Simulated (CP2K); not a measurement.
# B 1s spectrum of boron trichloride

Boron trichloride (BCl₃) as a free molecule: its B 1s excitations, computed by linear-response time-dependent DFT in CP2K (PBE with 45 % exact exchange, aug-pc-2 basis) at a relaxed geometry; the core level is corrected by the GW2X method. Each line is drawn as a Gaussian of 0.5 eV full width. The dashed line marks the ionisation threshold.

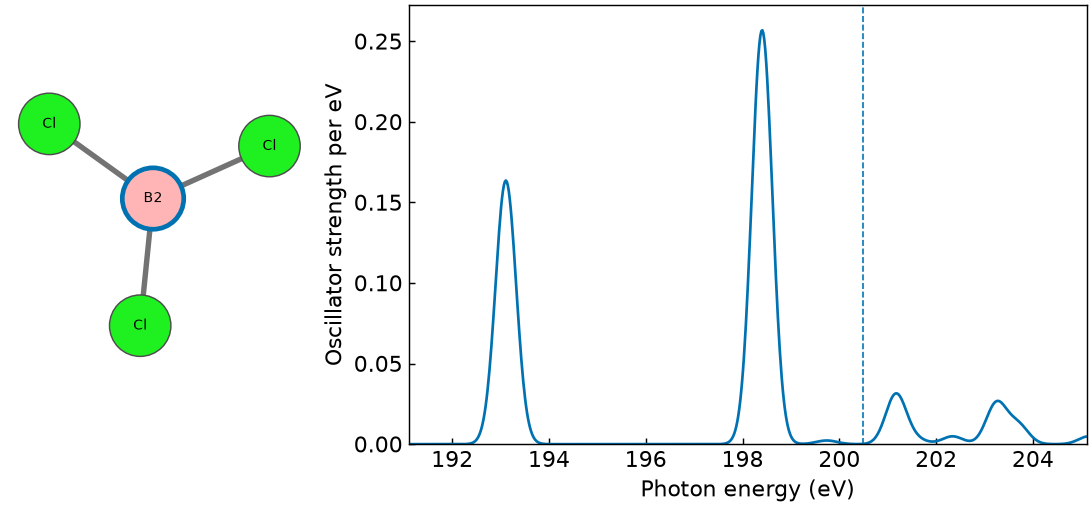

The first maximum lies at 193.1 eV, 7.4 eV below the threshold at 200.5 eV. Measured lines are widened by vibrations, which aren't included, and lines and thresholds may lie up to about 3 eV away. Above the threshold the continuum is cut into single lines by the finite basis, so their positions mean little.

The run (CP2K, core-level spectrum, PBEh(45%), all-electron, BCl3, 4 atoms, basis aug-pc-2) took 40 s on 2 threads of Arm Neoverse V1, shared host.
